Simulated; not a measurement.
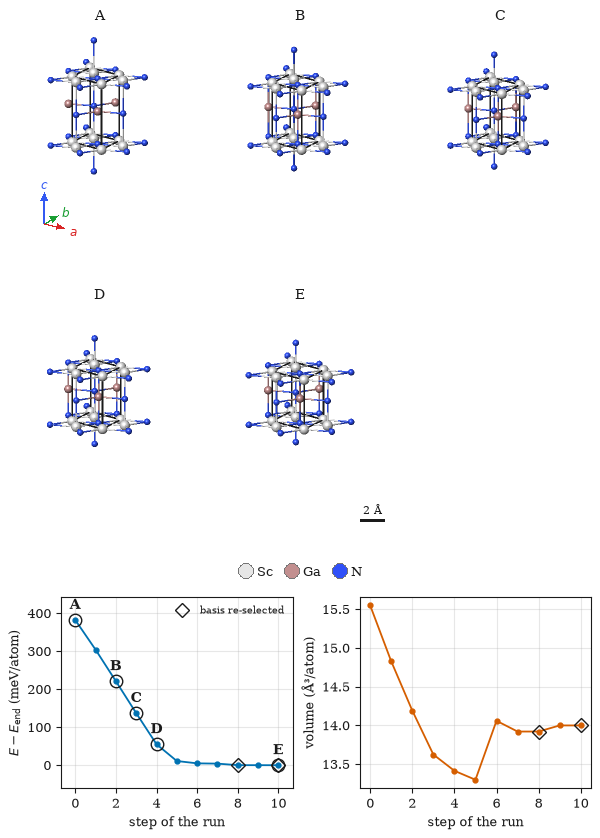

Frames of a relaxation of solid Sc$_{2}$GaN$_{2}$ (a generated structure, set up in P-6m2) (coarse preliminary run), marked on the history of the run. Style: ball-and-stick. Shown: the cell of the calculation, slightly off an axis.

Method: DFT PBE, scalar-relativistic, plane waves, PAW. Settings: plane-wave cutoff 420 eV; k-point mesh 6 × 6 × 4; occupations gaussian; smearing width 0.1 eV; no spin polarisation; cell and atoms relaxed; force threshold 0.04 eV/Å; at most 70 steps.

Q: What happens along the run?

A: The atoms keep their places relative to the cell (all moves are under 0.005 Å). Cell: a = b 3.992 → 4.352 Å (+9.0 %), c 5.634 → 4.268 Å (−24.2 %). Volume −10.0 %. Some distances before and after: N–Sc 2.817 → 2.134 Å, Ga–N 2.817 → 2.134 Å, N–Sc 2.305 → 2.512 Å, Ga–N 2.305 → 2.512 Å. New near contacts form, among them: Ga–N (2.82 → 2.13 Å). The space group stays P-6m2 (No. 187). The energy falls by 382 meV per atom in 8 accepted moves (10 points after the start). All forces vanish by symmetry, so only the cell relaxes. The pressure goes from −4.59 to 0.06 GPa. The SCF was repeated twice at an unchanged geometry on a basis and grid sized afresh for the cell, which shifted the energy by 4.0 meV per atom at most. The run took 32 s on 1 thread of Intel(R) Xeon(R) Gold 6455B (Sapphire Rapids), on a shared host, peak memory 0.38 GiB. Energy changes below include the shifts from bases selected anew. From step 0 to 2: volume −8.7 %, energy −161 meV per atom. From step 2 to 3: volume −4.0 %, energy −84.0 meV per atom. From step 3 to 4: volume −1.5 %, energy −82.0 meV per atom. From step 4 to 10: volume +4.4 %, energy −55.2 meV per atom.

```json
{"step": "0", "E − E(0), meV/atom": "0.00", "pressure, GPa": "-4.59", "volume, Å³/atom": "15.549", "note": ""}
{"step": "1", "E − E(0), meV/atom": "-78.10", "pressure, GPa": "-3.13", "volume, Å³/atom": "14.827", "note": ""}
{"step": "2", "E − E(0), meV/atom": "-161.20", "pressure, GPa": "-1.66", "volume, Å³/atom": "14.192", "note": ""}
{"step": "3", "E − E(0), meV/atom": "-245.16", "pressure, GPa": "0.47", "volume, Å³/atom": "13.624", "note": ""}
{"step": "4", "E − E(0), meV/atom": "-327.15", "pressure, GPa": "1.18", "volume, Å³/atom": "13.414", "note": ""}
{"step": "5", "E − E(0), meV/atom": "-371.28", "pressure, GPa": "4.17", "volume, Å³/atom": "13.299", "note": ""}
{"step": "6", "E − E(0), meV/atom": "-377.44", "pressure, GPa": "-1.05", "volume, Å³/atom": "14.060", "note": ""}
{"step": "7", "E − E(0), meV/atom": "-378.15", "pressure, GPa": "0.01", "volume, Å³/atom": "13.921", "note": ""}
{"step": "8", "E − E(0), meV/atom": "-382.18", "pressure, GPa": "0.36", "volume, Å³/atom": "13.921", "note": "same geometry, new basis"}
{"step": "9", "E − E(0), meV/atom": "-382.22", "pressure, GPa": "0.04", "volume, Å³/atom": "14.000", "note": ""}
{"step": "10", "E − E(0), meV/atom": "-382.38", "pressure, GPa": "0.06", "volume, Å³/atom": "14.000", "note": "same geometry, new basis"}
```
